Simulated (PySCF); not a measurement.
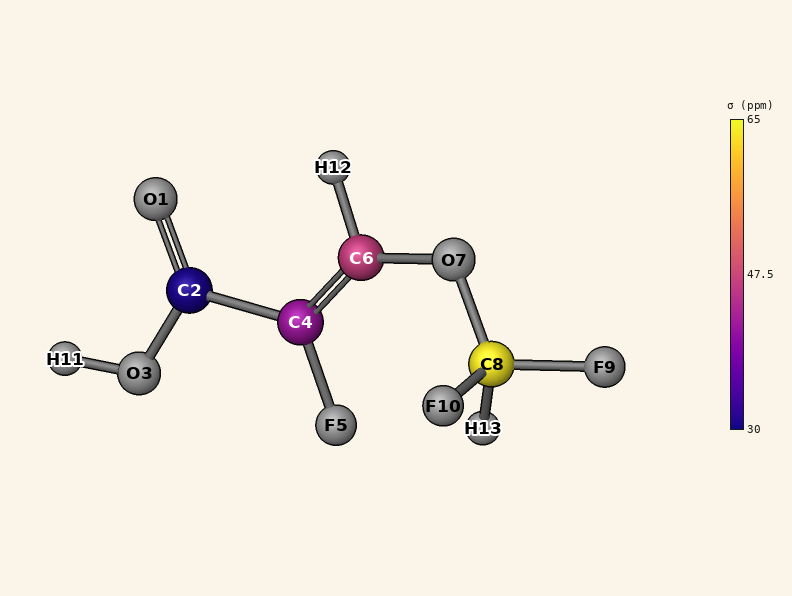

Atoms are coloured by their isotropic NMR shieldings (C only, the others grey). Geometry: a frame of a GFN2-xTB molecular-dynamics simulation, not a minimum. Properties computed with GIAO PBE0/pcSseg-1 NMR shielding, non-relativistic, gas phase (PySCF 2.14.0).

List the isotropic NMR shieldings of the C atoms.

```json
{"atom": "C2", "σ (ppm)": "30.7"}
{"atom": "C4", "σ (ppm)": "41.8"}
{"atom": "C6", "σ (ppm)": "46.6"}
{"atom": "C8", "σ (ppm)": "63.7"}
```

Timing: the PBE0/pcSseg-1 NMR shielding run behind this (13 atoms in its input) took 62 s (wall time) on one thread (processor not recorded).
